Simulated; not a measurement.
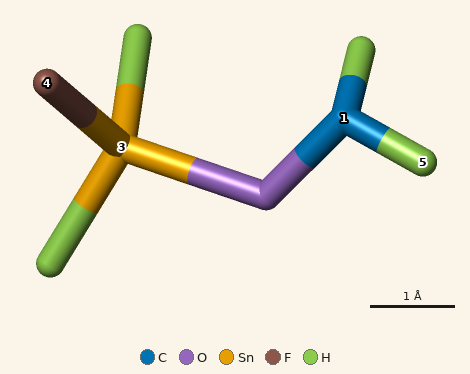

Figure 1. The input geometry (stick view, seen at a tilt; atoms are numbered from 1 in the order of the input). Sticks mark near contacts. Bond lengths as drawn: C–H 1.09 to 1.10 Å, C–O 1.41 Å, F–Sn 1.92 Å, H–Sn 1.69 to 1.70 Å and O–Sn 1.95 Å.

## CH$_{4}$FOSn: geometry relaxation

System: CH$_{4}$FOSn, multiplicity 2.
Method: wB97X-V/def2-SVP, UKS, core potentials def2-SVP.

Figures and captions count atoms from 1; the log counts them from 0 in places.

### The input
```yaml
basis:
  gaussian:
    orbitals: def2-SVP
crystal:
  periodic: [false, false, false]
  atoms:
    - symbol: C
      position_ang: [0.518500, 1.372900, 0.070100]
    - symbol: O
      position_ang: [0.868000, 0.081800, -0.373800]
    - symbol: Sn
      position_ang: [-0.399500, -1.388400, -0.243800]
    - symbol: F
      position_ang: [-0.697400, -1.629400, 1.640500]
    - symbol: H
      position_ang: [1.313300, 2.060500, -0.231100]
    - symbol: H
      position_ang: [-0.420600, 1.731700, -0.373400]
    - symbol: H
      position_ang: [-1.916000, -0.924300, -0.859900]
    - symbol: H
      position_ang: [0.399900, -2.769100, -0.806400]
magnetization:
  spin_polarized: true
  initial_magnetization: 1
hamiltonian:
  xc: {name: wB97X-V}
relax: {}
```

Run as:
```bash
dft run in.yaml --threads 1 --pin off --max-ram 3480MiB --events-out events.jsonl --progress --plain --runs-dir runs
```

### Output
```
The last accepted step is kept in runs//last_step.txt (removed where the run ends without a failure and the disk answers)
Functional definition: wB97X-V
  name "wB97X-V"
  parameter omega = 0.3/bohr
  parameter cx = 0.167
  parameter cx1 = 0.603
  parameter cx2 = 1.194
  parameter css0 = 0.556
  parameter css1 = -0.257
  parameter cos0 = 1.219
  parameter cos1 = -1.850
  parameter b = 6.0
  parameter c = 0.01
  exchange = spin_sum(e_x_unif_sr(omega)*poly(b97_u_x, 1 - cx, cx1, cx2)) + cx*exact_x_sr(omega) + exact_x_lr(omega)
  correlation = spin_sum(e_c_pw_same_spin*poly(b97_u_same, css0, css1))
      + integral(e_c_pw_opposite_spin*poly(b97_u_opposite, cos0, cos1)) + vv10(b, c)
1033 factors; integrals over basis functions are off by at most 3.1e-4 eV
290 factors; integrals over basis functions are off by at most 4.8e-7 eV
mean field evaluation 1: about -11684.4608 eV, gradient 3.3e1 eV
mean field evaluation 2: about -11683.3859 eV, gradient 4.1e1 eV
mean field evaluation 4: about -11688.6477 eV, gradient 1.0e0 eV
mean field evaluation 8: about -11688.6867 eV, gradient 7.5e-2 eV
mean field evaluation 16: about -11688.6868 eV, gradient 1.0e-4 eV
mean field -11688.68676895 eV, -429.5513158825 hartree, gradient 9.9e-6 eV, S^2 0.752677; 0 other end points of the search recorded, 0 dependent functions left out
the calculation of the forces begins
reference -11688.68676707 eV, -429.5513158135 hartree; 25, 24 occupied and 63, 64 virtual orbitals, 1033 factors
relax step   1: F+E_penalty+E_count = -11688.68676895 eV  Δ(F+E_penalty+E_count) = +0.000e0 eV  max|allowed force component| = 2.150e0 eV/Å  Δτ_max = 0.0000 Å  (32 SCF iters, accepted)
these checks for a lower state are left out or cut short: starts, cluster_reference, orbital_swaps, neighbouring_geometries, increment
1033 factors; integrals over basis functions are off by at most 3.5e-4 eV
290 factors; integrals over basis functions are off by at most 4.9e-7 eV
mean field -11688.90715563 eV, -429.5594149436 hartree, gradient 2.1e-5 eV, S^2 0.753072; 0 other end points of the search recorded, 0 dependent functions left out
the calculation of the forces begins
reference -11688.90715373 eV, -429.5594148739 hartree; 25, 24 occupied and 63, 64 virtual orbitals, 1033 factors
relax step   2: F+E_penalty+E_count = -11688.90715563 eV  Δ(F+E_penalty+E_count) = -2.204e-1 eV  max|allowed force component| = 1.228e0 eV/Å  Δτ_max = 0.1319 Å  (34 SCF iters, accepted)
these checks for a lower state are left out or cut short: starts, cluster_reference, orbital_swaps, neighbouring_geometries, increment
1033 factors; integrals over basis functions are off by at most 3.3e-4 eV
290 factors; integrals over basis functions are off by at most 4.9e-7 eV
mean field evaluation 32: about -11688.9480 eV, gradient 1.8e-5 eV
mean field -11688.94801289 eV, -429.5609164203 hartree, gradient 1.8e-5 eV, S^2 0.753141; 0 other end points of the search recorded, 0 dependent functions left out
the calculation of the forces begins
reference -11688.94801100 eV, -429.5609163508 hartree; 25, 24 occupied and 63, 64 virtual orbitals, 1033 factors
relax step   3: F+E_penalty+E_count = -11688.94801289 eV  Δ(F+E_penalty+E_count) = -4.086e-2 eV  max|allowed force component| = 3.507e-1 eV/Å  Δτ_max = 0.0386 Å  (36 SCF iters, accepted)
these checks for a lower state are left out or cut short: starts, cluster_reference, orbital_swaps, neighbouring_geometries, increment
1033 factors; integrals over basis functions are off by at most 3.2e-4 eV
290 factors; integrals over basis functions are off by at most 5.0e-7 eV
mean field -11688.95229167 eV, -429.5610736623 hartree, gradient 1.8e-5 eV, S^2 0.753146; 0 other end points of the search recorded, 0 dependent functions left out
the calculation of the forces begins
reference -11688.95228977 eV, -429.5610735927 hartree; 25, 24 occupied and 63, 64 virtual orbitals, 1033 factors
relax step   4: F+E_penalty+E_count = -11688.95229167 eV  Δ(F+E_penalty+E_count) = -4.279e-3 eV  max|allowed force component| = 2.276e-1 eV/Å  Δτ_max = 0.0477 Å  (36 SCF iters, accepted)
these checks for a lower state are left out or cut short: starts, cluster_reference, orbital_swaps, neighbouring_geometries, increment
1033 factors; integrals over basis functions are off by at most 3.1e-4 eV
290 factors; integrals over basis functions are off by at most 4.9e-7 eV
mean field -11688.95534488 eV, -429.5611858660 hartree, gradient 2.4e-5 eV, S^2 0.753139; 0 other end points of the search recorded, 0 dependent functions left out
the calculation of the forces begins
reference -11688.95534299 eV, -429.5611857965 hartree; 25, 24 occupied and 63, 64 virtual orbitals, 1033 factors
relax step   5: F+E_penalty+E_count = -11688.95534488 eV  Δ(F+E_penalty+E_count) = -3.053e-3 eV  max|allowed force component| = 5.023e-2 eV/Å  Δτ_max = 0.0262 Å  (35 SCF iters, accepted)
these checks for a lower state are left out or cut short: starts, cluster_reference, orbital_swaps, neighbouring_geometries, increment
1033 factors; integrals over basis functions are off by at most 3.2e-4 eV
290 factors; integrals over basis functions are off by at most 5.0e-7 eV
mean field -11688.95562179 eV, -429.5611960420 hartree, gradient 1.3e-5 eV, S^2 0.753152; 0 other end points of the search recorded, 0 dependent functions left out
the calculation of the forces begins
reference -11688.95561990 eV, -429.5611959725 hartree; 25, 24 occupied and 63, 64 virtual orbitals, 1033 factors
relax step   6: F+E_penalty+E_count = -11688.95562179 eV  Δ(F+E_penalty+E_count) = -2.769e-4 eV  max|allowed force component| = 1.588e-2 eV/Å  Δτ_max = 0.0101 Å  (30 SCF iters, accepted)
these checks for a lower state are left out or cut short: starts, cluster_reference, orbital_swaps, neighbouring_geometries, increment
1033 factors; integrals over basis functions are off by at most 3.2e-4 eV
290 factors; integrals over basis functions are off by at most 5.0e-7 eV
mean field -11688.95565837 eV, -429.5611973863 hartree, gradient 2.2e-5 eV, S^2 0.753158; 0 other end points of the search recorded, 0 dependent functions left out
the calculation of the forces begins
reference -11688.95565648 eV, -429.5611973169 hartree; 25, 24 occupied and 63, 64 virtual orbitals, 1033 factors
relax step   7: F+E_penalty+E_count = -11688.95565837 eV  Δ(F+E_penalty+E_count) = -3.658e-5 eV  max|allowed force component| = 6.079e-3 eV/Å  Δτ_max = 0.0031 Å  (27 SCF iters, accepted)
1033 factors; integrals over basis functions are off by at most 3.2e-4 eV
290 factors; integrals over basis functions are off by at most 5.0e-7 eV
mean field evaluation 64: about -11688.8951 eV, gradient 2.2e0 eV
```

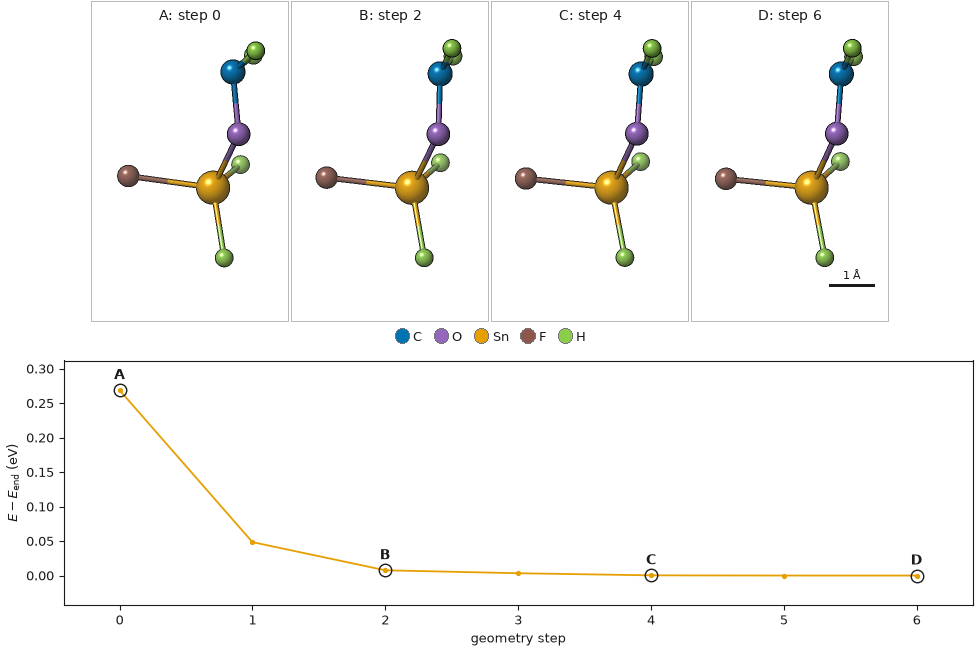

Figure 2. Frames of the relaxation (ball-and-stick view, seen at an oblique angle) above the curves, on which the letters mark them (the first geometry is step 0 here and step 1 in the log).

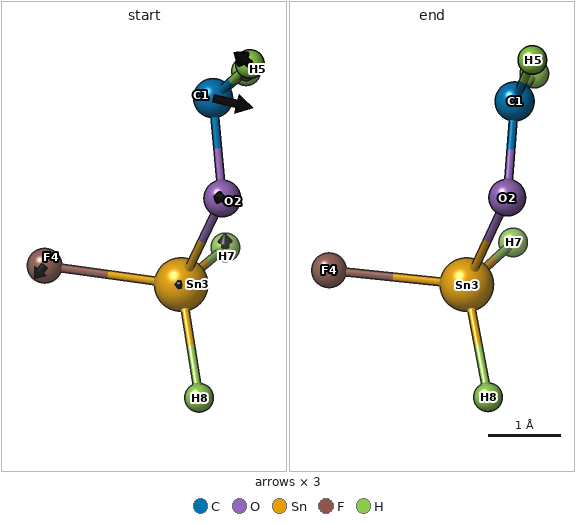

Figure 3. Before (left) and after (right) the relaxation, at one scale (ball-and-stick view, seen at an oblique angle). The black arrows give the displacements, magnified 3 times. After 6 geometry steps the energy has fallen by 0.269 eV. The largest force component goes from 2.1 to 0.0061 eV/Å. C1 moves most after the best rigid fit: 0.19 Å. Largest moves by element: C 0.19 Å, H 0.11 Å, F 0.08 Å, O 0.06 Å, Sn 0.03 Å. Distances before and after: C1–O2 1.409 → 1.355 Å, O2–Sn3 1.945 → 1.983 Å, Sn3–F4 1.923 → 1.932 Å. Among the angles that change: H5–C1–H6 107.7° → 119.9°, O2–C1–H5 108.0° → 115.1°, O2–C1–H6 112.6° → 119.3°. (Atoms are counted from 1 in the order of the input.)

```
mean field -11688.95565837 eV, -429.5611973863 hartree, gradient 2.2e-5 eV, S^2 0.753158; 1 other end points of the search recorded, 0 dependent functions left out
the calculation of the forces begins
reference -11688.95565648 eV, -429.5611973169 hartree; 25, 24 occupied and 63, 64 virtual orbitals, 1033 factors
Total energy: -11688.95565648 eV, -429.5611973169 hartree
Atom 0 at     0.529113     1.374449    -0.124315 Å, force    -0.002106    -0.006079    -0.000639 eV/Å
Atom 1 at     0.898992     0.086648    -0.326981 Å, force     0.002046     0.002166     0.003312 eV/Å
Atom 2 at    -0.410690    -1.398465    -0.212994 Å, force    -0.001181    -0.000140    -0.000898 eV/Å
Atom 3 at    -0.703269    -1.704246     1.672476 Å, force     0.000201     0.000616     0.000781 eV/Å
Atom 4 at     1.348358     2.101374    -0.138649 Å, force     0.001280     0.001500    -0.001555 eV/Å
Atom 5 at    -0.490471     1.691089    -0.392070 Å, force    -0.001238     0.001149     0.000187 eV/Å
Atom 6 at    -1.894394    -0.855083    -0.836275 Å, force     0.000872     0.000886     0.000068 eV/Å
Atom 7 at     0.388561    -2.760065    -0.818991 Å, force     0.000126    -0.000097    -0.001255 eV/Å
Dipole moment:    -0.256030    -0.176190    -0.583764 e Å
```

### Trajectory as extended XYZ (Å, eV, eV/Å), 7 frames, from step=1 to step=7
```
8
Properties=species:S:1:pos:R:3:forces:R:3 step=1 energy=-11688.68677
C     0.5185    1.3729    0.0701    0.6133  -1.4454  -2.1500
O     0.8680    0.0818   -0.3738    0.1455   1.9011   0.8747
Sn   -0.3995   -1.3884   -0.2438   -0.6118  -0.6415  -0.0916
F    -0.6974   -1.6294    1.6405   -0.0285  -0.0708   0.2842
H     1.3133    2.0605   -0.2311    0.5003   0.2588   0.6430
H    -0.4206    1.7317   -0.3734   -0.6786  -0.0371   0.5207
H    -1.9160   -0.9243   -0.8599    0.0395   0.0271  -0.0443
H     0.3999   -2.7691   -0.8064    0.0202   0.0078  -0.0366
8
Properties=species:S:1:pos:R:3:forces:R:3 step=2 energy=-11688.90716
C     0.5227    1.3819   -0.0614    0.6430  -0.5033  -0.7134
O     0.8860    0.0772   -0.3704   -0.3151   1.2280   0.3672
Sn   -0.4154   -1.4080   -0.2130   -0.0425  -0.0265  -0.0586
F    -0.6972   -1.6727    1.6813   -0.0010  -0.0076  -0.0490
H     1.3762    2.1058   -0.1494   -0.6357  -0.5292   0.1572
H    -0.4882    1.7302   -0.3788    0.3448  -0.1762   0.1962
H    -1.9050   -0.9081   -0.8660    0.0116   0.0074   0.0555
H     0.3872   -2.7705   -0.8200   -0.0052   0.0074   0.0450
8
Properties=species:S:1:pos:R:3:forces:R:3 step=3 energy=-11688.94801
C     0.5270    1.3719   -0.0984    0.2632  -0.0390  -0.2220
O     0.8975    0.0856   -0.3651   -0.1483   0.3507   0.1099
Sn   -0.4121   -1.3981   -0.2228   -0.0004  -0.0302   0.0045
F    -0.7000   -1.6739    1.6678    0.0040  -0.0003   0.0066
H     1.3629    2.0992   -0.1287   -0.3483  -0.2444   0.0335
H    -0.4941    1.7011   -0.3772    0.2160  -0.0588   0.0792
H    -1.9070   -0.8832   -0.8454    0.0195   0.0150  -0.0040
H     0.3919   -2.7669   -0.8080   -0.0057   0.0070  -0.0077
8
Properties=species:S:1:pos:R:3:forces:R:3 step=4 energy=-11688.95229
C     0.5252    1.3823   -0.1185    0.1197  -0.1426  -0.1008
O     0.8901    0.0902   -0.3461   -0.0462   0.2276   0.0909
Sn   -0.4073   -1.4059   -0.2102   -0.0267   0.0712  -0.0296
F    -0.7063   -1.7210    1.6726    0.0165   0.0194   0.0149
H     1.3558    2.1051   -0.1328   -0.1490  -0.1244   0.0067
H    -0.4904    1.7104   -0.4003    0.0869  -0.0369   0.0345
H    -1.8875   -0.8530   -0.8325   -0.0182  -0.0200  -0.0028
H     0.3867   -2.7724   -0.8099    0.0168   0.0057  -0.0139
8
Properties=species:S:1:pos:R:3:forces:R:3 step=5 energy=-11688.95535
C     0.5281    1.3716   -0.1212   -0.0277   0.0076  -0.0016
O     0.8960    0.0857   -0.3309    0.0161  -0.0502  -0.0005
Sn   -0.4139   -1.3988   -0.2124    0.0188   0.0079  -0.0033
F    -0.6976   -1.6965    1.6762   -0.0101  -0.0040  -0.0192
H     1.3481    2.0959   -0.1346    0.0302   0.0394   0.0017
H    -0.4893    1.6904   -0.3929   -0.0183   0.0147   0.0006
H    -1.8960   -0.8565   -0.8415    0.0004  -0.0059   0.0160
H     0.3909   -2.7562   -0.8205   -0.0093  -0.0095   0.0061
8
Properties=species:S:1:pos:R:3:forces:R:3 step=6 energy=-11688.95562
C     0.5295    1.3745   -0.1234   -0.0117  -0.0028  -0.0022
O     0.8992    0.0874   -0.3289    0.0046  -0.0159   0.0033
Sn   -0.4099   -1.3983   -0.2135   -0.0069  -0.0025  -0.0001
F    -0.7047   -1.7023    1.6719    0.0054  -0.0006   0.0025
H     1.3486    2.1011   -0.1378    0.0092   0.0105  -0.0005
H    -0.4898    1.6915   -0.3916   -0.0043   0.0041   0.0011
H    -1.8953   -0.8578   -0.8351    0.0018   0.0046  -0.0047
H     0.3887   -2.7605   -0.8194    0.0019   0.0026   0.0007
8
Properties=species:S:1:pos:R:3:forces:R:3 step=7 energy=-11688.95566
C     0.5291    1.3744   -0.1243   -0.0021  -0.0061  -0.0006
O     0.8990    0.0866   -0.3270    0.0020   0.0022   0.0033
Sn   -0.4107   -1.3985   -0.2130   -0.0012  -0.0001  -0.0009
F    -0.7033   -1.7042    1.6725    0.0002   0.0006   0.0008
H     1.3484    2.1014   -0.1386    0.0013   0.0015  -0.0016
H    -0.4905    1.6911   -0.3921   -0.0012   0.0011   0.0002
H    -1.8944   -0.8551   -0.8363    0.0009   0.0009   0.0001
H     0.3886   -2.7601   -0.8190    0.0001  -0.0001  -0.0013
```

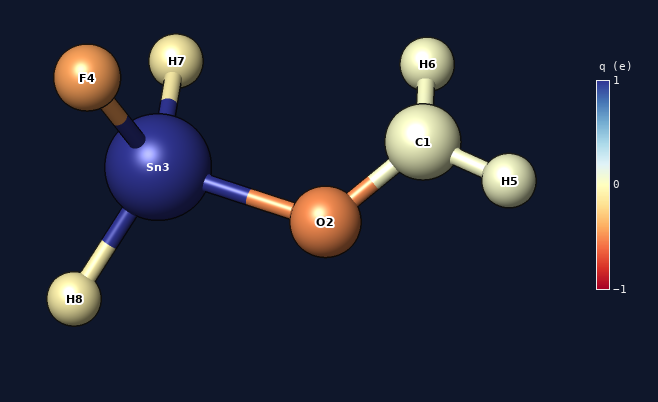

Figure 4. Mulliken charges, as the colour of each atom (ball-and-stick view, seen at a tilt; atoms are numbered from 1 in the order of the input). By element: C +0.03, O −0.50, Sn +0.99, F −0.43 and H −0.09 to +0.05 e.

### Results in brief

| quantity | value |
| --- | --- |
| outcome | converged |
| total energy | −429.561197 hartree |
| basis functions | 88 |
| largest force | 0.006 eV/Å |
| ⟨S²⟩ | 0.753 |
| SCF solution under orbital rotations | stable |
| dipole moment | 3.18 D |
| hardware | 1 thread of Intel Xeon (Granite Rapids), 32 GiB of memory available, shared host |
| wall time | 80 s |
| peak memory | 0.42 GiB |
